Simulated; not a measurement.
# Run report: C2H10N2SSi, nudged elastic band

The run: nudged elastic band of C2H10N2SSi, SMILES CC(N)(S)[SiH2]N. Method and program: RKS PBE/def2-SVP.

It belongs to a series of runs on one base structure; here: band between the two ends. Figures and captions count atoms from 1; the log counts them from 0 in places.

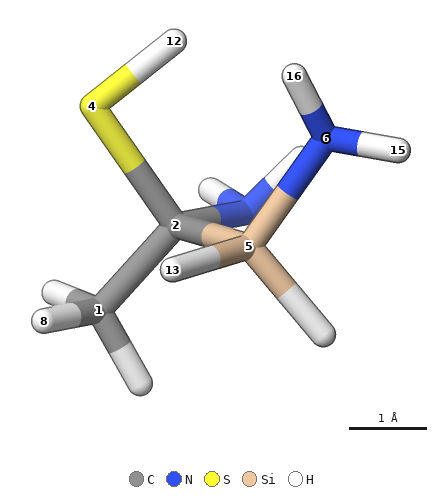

**Figure 1.** The starting structure (stick view, seen at a tilt; atoms are numbered from 1 in the order of the input).

### Input file
```yaml
crystal:
  periodic: [false, false, false]
  atoms:
    - { symbol: C, position_ang: [-0.278203, -1.845285, -0.802953] }
    - { symbol: C, position_ang: [0.215743, -0.606553, -0.057554] }
    - { symbol: "N", position_ang: [0.454003, -0.88591, 1.322181] }
    - { symbol: S, position_ang: [1.784458, -0.026483, -1.049507] }
    - { symbol: Si, position_ang: [-0.968262, 0.890415, -0.213587] }
    - { symbol: "N", position_ang: [-0.189643, 2.248648, 0.587052] }
    - { symbol: H, position_ang: [0.470091, -2.665723, -0.746193] }
    - { symbol: H, position_ang: [-0.4654, -1.632599, -1.874749] }
    - { symbol: H, position_ang: [-1.218565, -2.208906, -0.340298] }
    - { symbol: H, position_ang: [0.720556, -0.035503, 1.835114] }
    - { symbol: H, position_ang: [1.192137, -1.591432, 1.454318] }
    - { symbol: H, position_ang: [2.127803, 0.920537, -0.130814] }
    - { symbol: H, position_ang: [-1.29733, 1.077861, -1.673055] }
    - { symbol: H, position_ang: [-2.244842, 0.659793, 0.557731] }
    - { symbol: H, position_ang: [-0.795782, 2.866599, 1.133366] }
    - { symbol: H, position_ang: [0.470435, 2.811741, 0.043247] }
basis:
  gaussian: { orbitals: def2-SVP }
hamiltonian:
  xc: pbe
neb:
  order_check: false
  images: 7
  f_tol: 0.03
  max_iterations: 60
  initial_path: idpp
  final_atoms:
    - { symbol: C, position_ang: [-0.28068114, -1.84012778, -0.81086645] }
    - { symbol: C, position_ang: [0.22929152, -0.59866193, -0.080434] }
    - { symbol: "N", position_ang: [0.57417153, -0.89346852, 1.27369579] }
    - { symbol: S, position_ang: [1.70359892, 0.04576021, -1.1704405] }
    - { symbol: Si, position_ang: [-1.00822737, 0.86209734, -0.12628257] }
    - { symbol: "N", position_ang: [-0.21271535, 2.23545567, 0.63126825] }
    - { symbol: H, position_ang: [-1.17155366, -2.24133845, -0.28570892] }
    - { symbol: H, position_ang: [0.49484847, -2.63676941, -0.82607222] }
    - { symbol: H, position_ang: [-0.55484824, -1.61566205, -1.86125429] }
    - { symbol: H, position_ang: [0.85380646, -0.04384501, 1.78108106] }
    - { symbol: H, position_ang: [1.3413735, -1.57716507, 1.33837799] }
    - { symbol: H, position_ang: [2.0849001, 0.98798499, -0.26177293] }
    - { symbol: H, position_ang: [-1.45196696, 1.05458025, -1.55448128] }
    - { symbol: H, position_ang: [-2.21642014, 0.58374174, 0.73411371] }
    - { symbol: H, position_ang: [-0.79811121, 2.83514592, 1.21941692] }
    - { symbol: H, position_ang: [0.38973256, 2.81947211, 0.04365842] }
```

Launch command:
```bash
dft run input.yaml --threads 2 --pin off --max-ram 3072MiB --backend cpu --events-out ev --progress --plain --runs-dir out
```

### What the program printed
```
Engine: dft, x86_64-unknown-linux-gnu
Functional definition: PBE
  parameter kappa = 0.804
  parameter beta = 0.06672455060314922
  exchange = pbe_x(kappa = kappa, mu = beta*pi^2/3)
  correlation = pbe_c(beta = beta)
1641 factors; their error is unknown
mean field evaluation 1: about -23888.5956 eV, gradient 8.8e1 eV
mean field evaluation 2: about -23825.5875 eV, gradient 1.7e2 eV
mean field evaluation 4: about -23904.9233 eV, gradient 1.6e1 eV
mean field evaluation 8: about -23905.6057 eV, gradient 1.7e-1 eV
mean field evaluation 16: about -23905.5025 eV, gradient 5.6e-4 eV
mean field -23905.50250376 eV, -878.5110132815 hartree, gradient 4.7e-5 eV, S^2 0.000000; 0 other end points of the search recorded, 0 dependent functions left out
the calculation of the forces begins
reference -23905.50254364 eV, -878.5110147471 hartree; 33, 33 occupied and 109, 109 virtual orbitals, 1641 factors
1641 factors; their error is unknown
mean field evaluation 32: about -23905.5024 eV, gradient 3.1e-1 eV
mean field -23905.50254380 eV, -878.5110147530 hartree, gradient 4.5e-5 eV, S^2 0.000000; 0 other end points of the search recorded, 0 dependent functions left out
[... from here on the field's lines of each further geometry are left out, up to the last ...]
NEB iter   1: max|band force component| = 8.786e-1 eV/Å  barrier→ = 0.2107 eV  barrier← = 0.2107 eV  Δτ_max = 0.0723 Å  (279 SCF iters)
NEB iter   2: max|band force component| = 5.219e-1 eV/Å  barrier→ = 0.1713 eV  barrier← = 0.1713 eV  Δτ_max = 0.0655 Å  (217 SCF iters)
NEB iter   3: max|band force component| = 1.661e-1 eV/Å  barrier→ = 0.1673 eV  barrier← = 0.1673 eV  CI = image 4  Δτ_max = 0.0377 Å  (215 SCF iters)
NEB iter   4: max|band force component| = 9.049e-2 eV/Å  barrier→ = 0.1612 eV  barrier← = 0.1613 eV  CI = image 4  Δτ_max = 0.0053 Å  (211 SCF iters)
NEB iter   5: max|band force component| = 7.098e-2 eV/Å  barrier→ = 0.1609 eV  barrier← = 0.1610 eV  CI = image 4  Δτ_max = 0.0145 Å  (166 SCF iters)
the calculation of the forces begins
reference -23905.47948832 eV, -878.5101674798 hartree; 33, 33 occupied and 109, 109 virtual orbitals, 1641 factors
1641 factors; their error is unknown
mean field evaluation 576: about -23905.3418 eV, gradient 3.2e-1 eV
mean field -23905.34202438 eV, -878.5051157732 hartree, gradient 2.6e-5 eV, S^2 0.000000; 1 other end points of the search recorded, 0 dependent functions left out
the calculation of the forces begins
reference -23905.34206455 eV, -878.5051172495 hartree; 33, 33 occupied and 109, 109 virtual orbitals, 1641 factors
NEB iter   6: max|band force component| = 2.677e-2 eV/Å  barrier→ = 0.1605 eV  barrier← = 0.1605 eV  CI = image 4  Δτ_max = 0.0000 Å  (436 SCF iters)
```

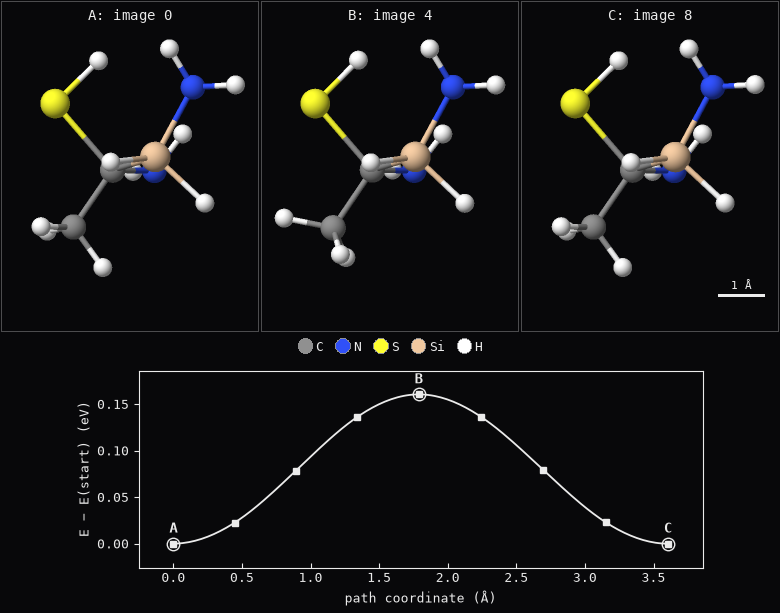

**Figure 2.** Images of the last band (counted from 0; ball-and-stick, seen at a tilt) above the energy along the path; the line is a cubic interpolation that uses the forces. The highest image is number 4, 0.160 eV above the start and 0.161 eV above the end (the climbing image); start and end have the same energy. The path is 3.60 Å long. The band converged in 6 iterations.

```
Total energy: -23905.34206455 eV, -878.5051172495 hartree
Atom 0 at    -0.244178    -1.826757    -0.880919 Å, force     0.000178     0.018917     0.024292 eV/Å
Atom 1 at     0.274457    -0.573335    -0.135790 Å, force     0.003818    -0.015459    -0.019568 eV/Å
Atom 2 at     0.786604    -0.896026     1.161101 Å, force    -0.018383    -0.006064     0.011908 eV/Å
Atom 3 at     1.575417     0.224592    -1.330615 Å, force     0.014665     0.007026    -0.003450 eV/Å
Atom 4 at    -1.061990     0.784793     0.029214 Å, force    -0.026151     0.009787     0.006290 eV/Å
Atom 5 at    -0.311333     2.191715     0.768725 Å, force     0.002617    -0.007024    -0.007913 eV/Å
Atom 6 at    -0.092463    -2.718323    -0.241842 Å, force     0.008902    -0.003218     0.001867 eV/Å
Atom 7 at     0.275757    -1.998223    -1.843884 Å, force     0.000379    -0.007543    -0.007022 eV/Å
Atom 8 at    -1.331405    -1.768254    -1.099639 Å, force    -0.009039     0.001997    -0.008769 eV/Å
Atom 9 at     1.038623    -0.044200     1.680153 Å, force     0.008915    -0.005544     0.000234 eV/Å
Atom 10 at     1.620410    -1.497938     1.107338 Å, force     0.009556     0.003195     0.003812 eV/Å
Atom 11 at     1.965516     1.182647    -0.441270 Å, force     0.000085     0.001517    -0.004055 eV/Å
Atom 12 at    -1.671468     0.994665    -1.333938 Å, force     0.001572     0.003452     0.001149 eV/Å
Atom 13 at    -2.145114     0.361198     0.991220 Å, force     0.003113     0.001544    -0.000495 eV/Å
Atom 14 at    -0.869217     2.702520     1.458269 Å, force     0.000427    -0.003064     0.001952 eV/Å
Atom 15 at     0.167583     2.858125     0.156175 Å, force    -0.000654     0.000480    -0.000233 eV/Å
Dipole moment:     0.038392     0.251394     0.263378 e Å
this run last wrote the band of iteration 6 to [file]
```

### The last band as extended XYZ (Å, eV, eV/Å)
```
16
Properties=species:S:1:pos:R:3:forces:R:3 image=0 energy=-23905.50250
C    -0.2782   -1.8453   -0.8030   -0.0053  -0.0030  -0.0034
C     0.2157   -0.6066   -0.0576    0.0099   0.0016   0.0015
N     0.4540   -0.8859    1.3222   -0.0041  -0.0021  -0.0007
S     1.7845   -0.0265   -1.0495   -0.0036   0.0033   0.0052
Si   -0.9683    0.8904   -0.2136    0.0037   0.0026   0.0011
N    -0.1896    2.2486    0.5871   -0.0087  -0.0077   0.0033
H     0.4701   -2.6657   -0.7462    0.0003   0.0002  -0.0006
H    -0.4654   -1.6326   -1.8747   -0.0001  -0.0003   0.0023
H    -1.2186   -2.2089   -0.3403    0.0016   0.0009   0.0004
H     0.7206   -0.0355    1.8351    0.0018  -0.0002  -0.0010
H     1.1921   -1.5914    1.4543    0.0002   0.0015   0.0001
H     2.1278    0.9205   -0.1308    0.0014  -0.0018  -0.0019
H    -1.2973    1.0779   -1.6731   -0.0013   0.0013   0.0011
H    -2.2448    0.6598    0.5577    0.0015   0.0016  -0.0019
H    -0.7958    2.8666    1.1334    0.0004   0.0022  -0.0001
H     0.4704    2.8117    0.0432    0.0022  -0.0001  -0.0054
16
Properties=species:S:1:pos:R:3:forces:R:3 image=1 energy=-23905.47989
C    -0.2665   -1.8390   -0.8224   -0.0037   0.0010   0.0041
C     0.2389   -0.5973   -0.0840    0.0027  -0.0123  -0.0010
N     0.5268   -0.8871    1.2852   -0.0217  -0.0035   0.0012
S     1.7598    0.0185   -1.1188    0.0104   0.0036   0.0061
Si   -0.9914    0.8670   -0.1593   -0.0083   0.0068  -0.0067
N    -0.2202    2.2367    0.6287    0.0019  -0.0012  -0.0033
H     0.3712   -2.7194   -0.5933    0.0420   0.0084  -0.0348
H    -0.2619   -1.6941   -1.9207   -0.0491   0.0251  -0.0042
H    -1.3009   -2.0852   -0.5048    0.0103  -0.0295   0.0423
H     0.7928   -0.0361    1.7978    0.0007  -0.0001   0.0047
H     1.2876   -1.5745    1.3804   -0.0019  -0.0017   0.0094
H     2.0993    0.9862   -0.2201    0.0044  -0.0048   0.0050
H    -1.4058    1.0764   -1.5934    0.0098   0.0021  -0.0065
H    -2.2147    0.5697    0.6730   -0.0025   0.0065  -0.0101
H    -0.8139    2.8097    1.2345    0.0003   0.0006  -0.0040
H     0.3762    2.8458    0.0615    0.0046  -0.0011  -0.0022
16
Properties=species:S:1:pos:R:3:forces:R:3 image=3 energy=-23905.36623
C    -0.2516   -1.8314   -0.8631   -0.0015   0.0155   0.0232
C     0.2667   -0.5803   -0.1210    0.0066  -0.0174  -0.0177
N     0.6974   -0.8943    1.2066   -0.0321  -0.0092   0.0122
S     1.6533    0.1515   -1.2603    0.0262   0.0042   0.0047
Si   -1.0386    0.8147   -0.0353   -0.0232   0.0121  -0.0023
N    -0.2822    2.2100    0.7206    0.0035  -0.0055  -0.0099
H     0.0785   -2.7480   -0.3352    0.0581  -0.0088  -0.0236
H     0.1116   -1.8857   -1.9074   -0.0429   0.0270  -0.0287
H    -1.3612   -1.8635   -0.8953   -0.0155  -0.0242   0.0432
H     0.9523   -0.0425    1.7239    0.0011  -0.0011   0.0053
H     1.5118   -1.5248    1.2047    0.0006   0.0004   0.0119
H     2.0177    1.1201   -0.3717    0.0068  -0.0031   0.0009
H    -1.5913    1.0276   -1.4217    0.0072   0.0059  -0.0062
H    -2.1663    0.4249    0.8893    0.0024   0.0044  -0.0089
H    -0.8526    2.7362    1.3880    0.0009  -0.0026  -0.0015
H     0.2317    2.8629    0.1222    0.0018   0.0024  -0.0027
16
Properties=species:S:1:pos:R:3:forces:R:3 image=4 energy=-23905.34202
C    -0.2442   -1.8268   -0.8809    0.0002   0.0189   0.0243
C     0.2745   -0.5733   -0.1358    0.0038  -0.0155  -0.0196
N     0.7866   -0.8960    1.1611   -0.0184  -0.0061   0.0119
S     1.5754    0.2246   -1.3306    0.0147   0.0070  -0.0034
Si   -1.0620    0.7848    0.0292   -0.0262   0.0098   0.0063
N    -0.3113    2.1917    0.7687    0.0026  -0.0070  -0.0079
H    -0.0925   -2.7183   -0.2418    0.0089  -0.0032   0.0019
H     0.2758   -1.9982   -1.8439    0.0004  -0.0075  -0.0070
H    -1.3314   -1.7683   -1.0996   -0.0090   0.0020  -0.0088
H     1.0386   -0.0442    1.6802    0.0089  -0.0055   0.0002
H     1.6204   -1.4979    1.1073    0.0096   0.0032   0.0038
H     1.9655    1.1826   -0.4413    0.0001   0.0015  -0.0041
H    -1.6715    0.9947   -1.3339    0.0016   0.0035   0.0011
H    -2.1451    0.3612    0.9912    0.0031   0.0015  -0.0005
H    -0.8692    2.7025    1.4583    0.0004  -0.0031   0.0020
H     0.1676    2.8581    0.1562   -0.0007   0.0005  -0.0002
16
Properties=species:S:1:pos:R:3:forces:R:3 image=5 energy=-23905.36608
C    -0.2335   -1.8196   -0.8967   -0.0010   0.0119   0.0137
C     0.2783   -0.5669   -0.1516    0.0046  -0.0016  -0.0271
N     0.8710   -0.8944    1.1084   -0.0029  -0.0071   0.0147
S     1.4865    0.2996   -1.3994   -0.0038   0.0064  -0.0043
Si   -1.0857    0.7527    0.0935   -0.0171   0.0025   0.0142
N    -0.3361    2.1675    0.8190   -0.0005  -0.0072  -0.0036
H    -0.2719   -2.6641   -0.1818   -0.0455   0.0096   0.0216
H     0.4240   -2.1107   -1.7409    0.0375  -0.0371   0.0260
H    -1.2558   -1.6835   -1.3070    0.0096   0.0238  -0.0540
H     1.1243   -0.0441    1.6291    0.0148  -0.0027  -0.0056
H     1.7163   -1.4728    1.0046    0.0140   0.0036  -0.0095
H     1.9044    1.2411   -0.5051   -0.0059   0.0058  -0.0090
H    -1.7510    0.9637   -1.2433   -0.0044  -0.0018   0.0074
H    -2.1218    0.2984    1.0923    0.0025  -0.0018   0.0079
H    -0.8801    2.6642    1.5296    0.0011  -0.0026   0.0046
H     0.1084    2.8460    0.1936   -0.0030  -0.0019   0.0030
16
Properties=species:S:1:pos:R:3:forces:R:3 image=7 energy=-23905.47945
C    -0.2091   -1.7961   -0.9288    0.0010   0.0027   0.0026
C     0.2848   -0.5466   -0.1948   -0.0005  -0.0003  -0.0057
N     1.0115   -0.8794    0.9888    0.0034   0.0014  -0.0019
S     1.3139    0.4318   -1.5235   -0.0073   0.0039  -0.0055
Si   -1.1224    0.6855    0.2175   -0.0025   0.0009   0.0066
N    -0.3739    2.1112    0.9235   -0.0026  -0.0044   0.0010
H    -0.6395   -2.4997   -0.1884   -0.0484   0.0203   0.0001
H     0.6234   -2.3135   -1.4528    0.0185  -0.0289   0.0422
H    -0.9838   -1.5568   -1.6852    0.0338   0.0123  -0.0410
H     1.2774   -0.0351    1.5122    0.0080   0.0006  -0.0057
H     1.8647   -1.4189    0.7866    0.0046   0.0017  -0.0093
H     1.7790    1.3466   -0.6258   -0.0043   0.0021  -0.0069
H    -1.9154    0.9055   -1.0463   -0.0077  -0.0028   0.0083
H    -2.0402    0.1530    1.2904    0.0051  -0.0049   0.0092
H    -0.8814    2.5658    1.6875    0.0023  -0.0028   0.0044
H    -0.0118    2.8240    0.2833   -0.0032  -0.0016   0.0015
16
Properties=species:S:1:pos:R:3:forces:R:3 image=8 energy=-23905.50254
C    -0.2276   -1.8120   -0.8869    0.0005  -0.0001   0.0001
C     0.2663   -0.5695   -0.1472   -0.0006  -0.0025   0.0046
N     0.8086   -0.9031    1.1311    0.0039   0.0046  -0.0023
S     1.5258    0.2657   -1.3691    0.0021   0.0020  -0.0009
Si   -1.0860    0.7710    0.0570    0.0028   0.0045   0.0012
N    -0.3178    2.1696    0.7964   -0.0077   0.0027  -0.0027
H    -1.0051   -2.3212   -0.2815    0.0000  -0.0001  -0.0008
H     0.6041   -2.5316   -1.0507   -0.0002   0.0000   0.0004
H    -0.6545   -1.5580   -1.8780    0.0002   0.0001   0.0003
H     1.0790   -0.0596    1.6535   -0.0028  -0.0010  -0.0005
H     1.6329   -1.5155    1.0548   -0.0015  -0.0014   0.0002
H     1.9411    1.1892   -0.4562   -0.0010  -0.0027  -0.0016
H    -1.7270    0.9977   -1.2889   -0.0002   0.0004  -0.0008
H    -2.1436    0.3367    1.0421    0.0018   0.0012   0.0003
H    -0.8701    2.6804    1.4909    0.0045  -0.0030  -0.0016
H     0.1512    2.8373    0.1771   -0.0018  -0.0048   0.0040
```

### Summary

| quantity | value |
| --- | --- |
| outcome | converged |
| highest image above the start | 0.161 eV |
| highest image above the end | 0.161 eV |
| hardware | 2 threads of AMD EPYC (Zen 3), 24 GiB of memory available, shared host |
| wall time | 2.3 min (CPU time 4.4 min) |
| peak memory | 0.22 GiB |

Whether the highest image is a saddle point, and of what order, was not checked.
